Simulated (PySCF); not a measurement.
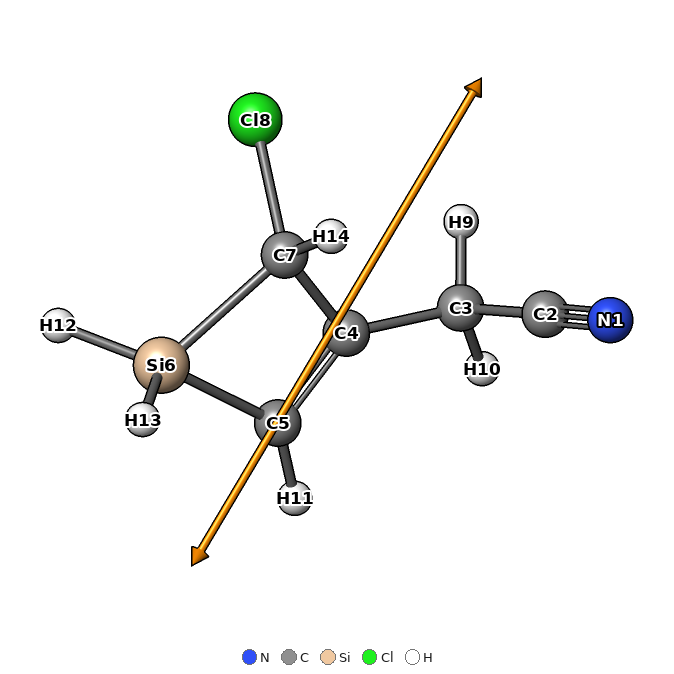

The double arrow shows the direction of the transition dipole to excited singlet state 7 (its length means nothing). The computed structure is the end point of a GFN2-xTB optimisation. No frequency run is at hand to confirm it as a minimum. Level of theory: TDDFT ωB97X-D/def2-SVPD, vertical, gas phase, core orbitals frozen in the response (PySCF 2.14.0).

Question: Where does the transition lie, and how strong is it?

Answer: 7.25 eV (171 nm), oscillator strength 0.039, mainly HOMO−1 → LUMO+1 (weight 0.55); transition dipole 1.19 D.

The geometry is semi-empirical. Around Si such bond lengths and angles can be off by a tenth of an ångström or more and by several degrees, and values that hang on the shape move with them.

Timing: the TDDFT wB97X-D/def2-SVPD run behind this (14 atoms in its input) took 55 s on one thread of Intel Xeon Platinum 8259CL, with a peak memory of 0.92 GiB. The host was shared with other jobs.
